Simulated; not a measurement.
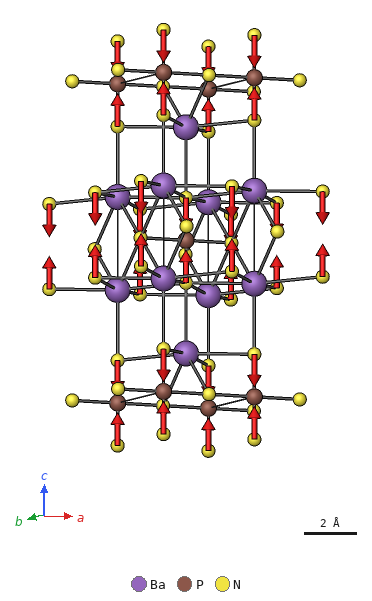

This is a relaxation of a crystal of Ba$_{2}$PN$_{3}$ (built on the Sr2PdO3-71 type type). The starting structure is drawn; red arrows show the displacements (the part carried along by the change of the cell is left out), 20 times their true length.

Style: ball-and-stick. Shown: the conventional cell (2 times the calculation's cell), from a free direction. Lengths and directions refer to the drawn axes.

Computed with DFT, r2SCAN+rVV10, plane waves, PAW. (plane-wave cutoff 500 eV; k-point mesh 8 × 8 × 8; occupations fermi dirac; smearing width 0.03 eV; no spin polarisation; cell and atoms relaxed; force threshold 0.01 eV/Å; at most 120 steps)

> Which element moves most?

Nitrogen: up to 0.065 Å, against 0.009 Å for barium.

> What happened in the run?

Over 8 accepted moves (11 points after the start) the energy falls by 6.8 meV per atom. Largest force component: 0.24 eV/Å at the start, 0.00025 eV/Å at the end. Pressure: 1.69 GPa at the start and 0.02 GPa at the end. The line search rejected the trial steps at points 1, 8 of the run. At 1 point the geometry stayed and the basis and grid were re-selected for the new cell (energy shift of 0.2 meV per atom at most each time). The largest moves relative to the cell, 0.065 Å, are those of N atoms. By element the largest moves are N 0.065 Å, Ba 0.009 Å. P stays in place. Cell: a 3.903 → 4.169 Å (+6.8 %), b 4.107 → 3.922 Å (−4.5 %), c 12.456 → 12.670 Å (+1.7 %). Volume +3.8 %. Among the contacts that change: N–P 1.952 → 2.085 Å, Ba–N 2.753 → 2.857 Å, Ba–N 2.740 → 2.699 Å, N–P 1.661 → 1.624 Å. Among the angles between lasting bonds that change: Ba–N–Ba 92.7° → 86.2°, Ba–N–Ba 86.9° → 93.1°, Ba–N–Ba 97.1° → 93.2°. The space group stays Immm (No. 71).

The r2SCAN+rVV10 relaxation behind this (6 atoms in its input) needed 5.1 min on 2 threads of Arm Neoverse V2, with a peak memory of 0.86 GiB. The command was `dft run input.yaml --threads 2 --pin off --max-ram 2211MiB --backend cpu --events-out ev --progress --plain --runs-dir out`. The host was shared, and the program was a development build.
